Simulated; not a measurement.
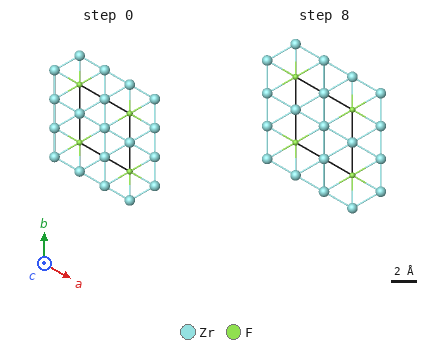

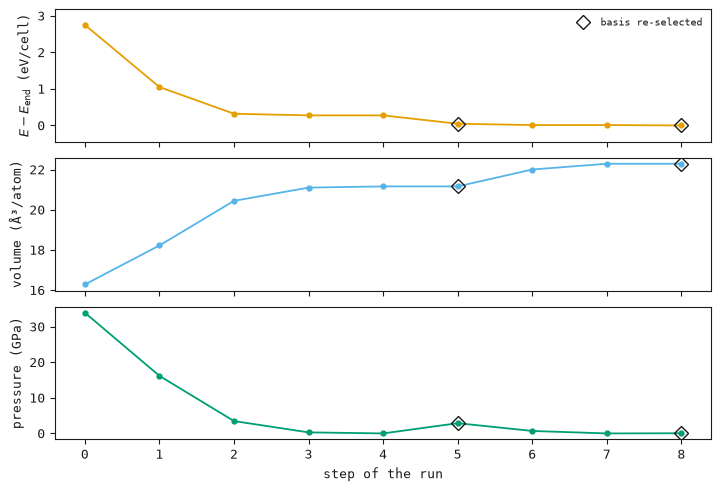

First and last geometry of a relaxation of crystalline Zr3F2 (a generated structure, set up in P6/mmm) (coarse preliminary run), with the history of the run. The picture is a ball-and-stick view of the cell of the calculation, seen along the c axis.

Theory: DFT PBE, scalar-relativistic, plane waves, PAW. (plane-wave cutoff 420 eV; k-point mesh 6 × 6 × 4; occupations gaussian; smearing width 0.1 eV; no spin polarisation; cell and atoms relaxed; force threshold 0.04 eV/Å; at most 70 steps)

Read the history and describe the run.

It converged. Over 6 accepted moves (8 points after the start) the energy falls by 2.753 eV per cell of the calculation. All forces vanish by symmetry, so only the cell relaxes. The pressure goes from 33.93 to 0.05 GPa. The SCF was repeated twice at an unchanged geometry on a basis and grid sized afresh for the cell, which shifted the energy by 0.229 eV per cell of the calculation at most. The atoms keep their places relative to the cell (all moves are under 0.005 Å). The volume changes by +36.9 %, with a = b 4.807 → 5.447 Å (+13.3 %), c 4.068 → 4.337 Å (+6.6 %). Near-neighbour distances that change, for instance: Zr–Zr 2.404 → 2.724 Å, F–Zr 2.404 → 2.724 Å. The space group stays P6/mmm (No. 191). Cost: 41 s on 1 thread of Arm Neoverse V1, on a shared host, peak memory 0.38 GiB.

```tsv
step	E − E(0), meV/atom	pressure, GPa	volume, Å³/atom	note
0	0.00	33.93	16.282	
1	-340.29	16.18	18.223	
2	-486.39	3.47	20.443	
3	-495.41	0.30	21.102	
4	-495.41	0.00	21.163	
5	-541.12	2.88	21.163	same geometry, new basis
6	-548.30	0.70	22.003	
7	-548.26	0.00	22.290	
8	-550.58	0.05	22.290	same geometry, new basis
```

Limits of the set-up: the k-point mesh may be coarse for a cell with partly filled bands.
